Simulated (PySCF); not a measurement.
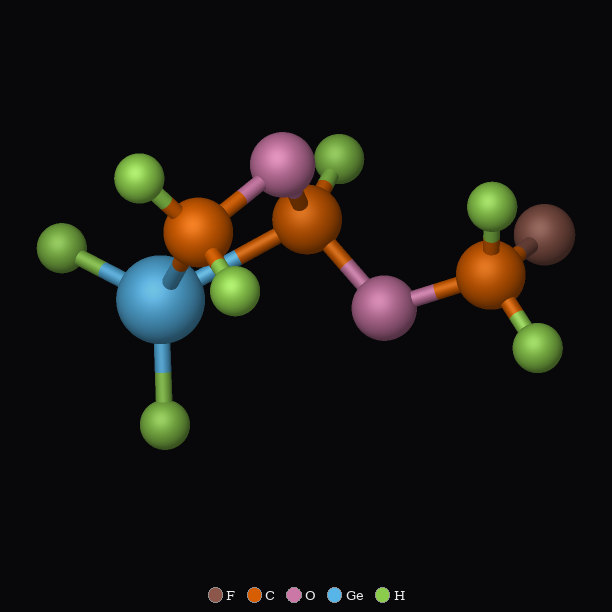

Computed geometry: GFN2-xTB optimisation. No frequency run is at hand to confirm it as a minimum. Properties computed with ωB97X-D/def2-SVPD, gas phase (PySCF 2.14.0). Excitations: vertical, linear response.

> Give the dipole moment at this level.

2.27 D.

> Give the brightest of the 8 lowest singlets at this level.

7.79 eV.

> Give the mean static polarisability at this level.

74.0 bohr³.

> Estimate the lowest vertical singlet excitation.

6.46 eV.

The geometry is semi-empirical. Around Ge such bond lengths and angles can be off by a tenth of an ångström or more and by several degrees, and values that hang on the shape move with them.

Run time: the TDDFT wB97X-D/def2-SVPD run behind this (14 atoms in its input) took 89 s on one thread of Arm Neoverse N1, with a peak memory of 0.95 GiB. The host was shared, so the time is rough.
